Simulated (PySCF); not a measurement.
C$_{3}$H$_{10}$NSi (SMILES [CH2][C@H](C)N[SiH3]) (doublet)

The calculation's input:

```
{"job": {"kind": "epr", "basis": "pcH-1"}, "charge": 0, "multiplicity": 2}
C     -1.073506    -0.932213    -1.408098
C     -0.549173    -0.405546    -0.134298
C     -1.472142     0.643338     0.485831
N      0.790255     0.122652    -0.384375
Si     2.074865     0.112391     0.752930
H     -1.820132    -0.392000    -1.958689
H     -0.543988    -1.721735    -1.905571
H     -0.406298    -1.224792     0.583953
H     -1.040391     1.021878     1.409059
H     -2.443472     0.205377     0.700994
H     -1.608811     1.476459    -0.200978
H      0.782692     0.823857    -1.109899
H      2.161111    -1.257529     1.258980
H      1.895038     1.017142     1.901929
H      3.249539     0.518710    -0.013680
```

Launched as:

```sh
OMP_NUM_THREADS=1 python probes_run.py task.json out
```

Geometry: GFN2-xTB.

Theory: UKS B3LYP, pcH-1 on C H N Si, non-relativistic, mean-field spin-orbit, GIAO (PySCF 2.14.0, density-fitted response routines).

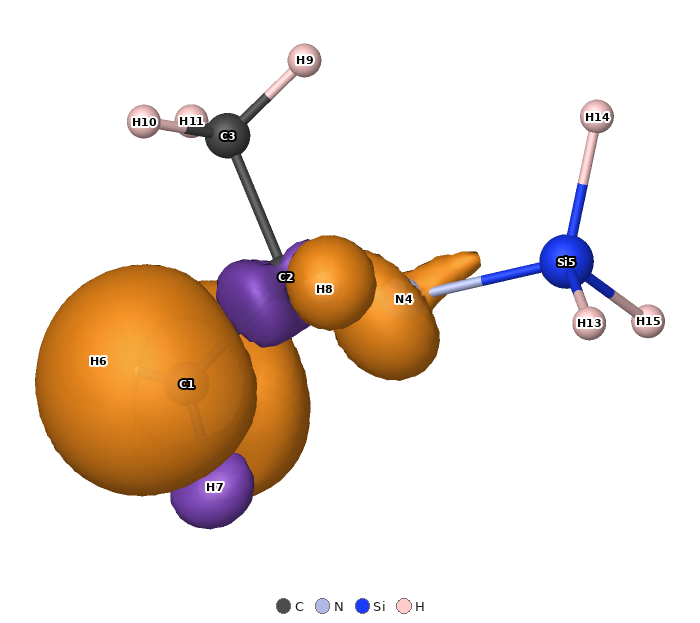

Figure 1. Isosurfaces of the spin density at +0.015 (orange) and −0.015 e/Å³ (purple), seen across its widest extent.

**Which atoms carry the spin?**

The unpaired spin (1 electron) lies mostly on C1 (about 0.7), in electrons by Hirshfeld's partition.

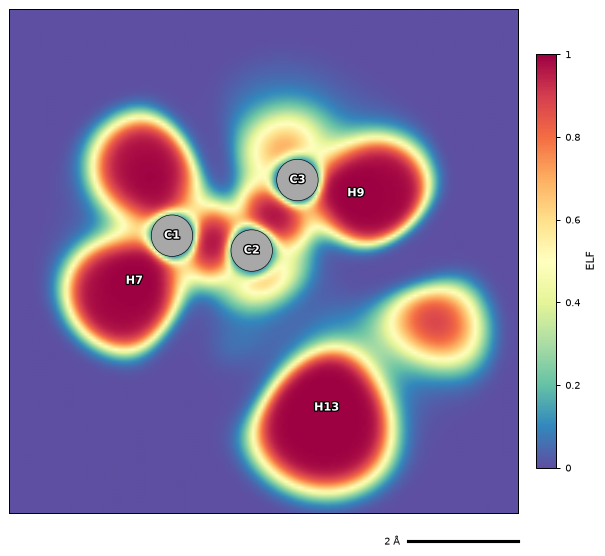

Figure 2. Electron localisation function on the plane of atoms C2, C3 and H9. Grey discs cover the atomic cores.

**What do the fields say about this system?**

- The section cuts through C and H sites.
- C–C (1.47 Å): the ELF peaks at about 0.95 between the atoms (a shared electron pair).
- C–C (1.53 Å): the ELF peaks at about 0.95 between the atoms, as expected for localised, covalent bonding.
- C–H (1.07 Å): the ELF climbs to about 1 towards the hydrogen, as it does in any bond to H: a covalent bond by its length.

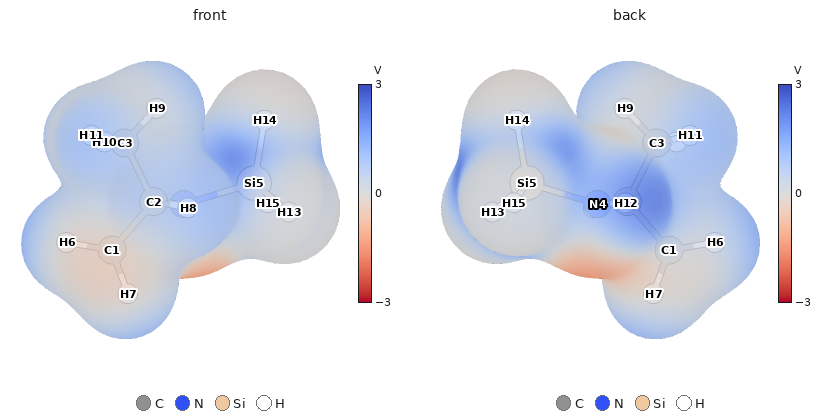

Figure 3. The molecular electrostatic potential painted on the density surface at 0.004 e/bohr³, seen from the front and from behind; the colour scale runs from red (negative) to blue (positive).

**Where is the surface potential most negative and most positive?**

The most negative region (about −1.3 V) lies over N4, the most positive (about +2.1 V) over Si5 and H12. N4 is a likely acceptor of a hydrogen bond.

Cost: the PySCF run behind this (15 atoms in its input) took 1.7 min of wall time on one thread of Intel Xeon at 2.5 GHz, with a peak memory of 0.85 GiB. The host was shared with other jobs, which can slow a run.
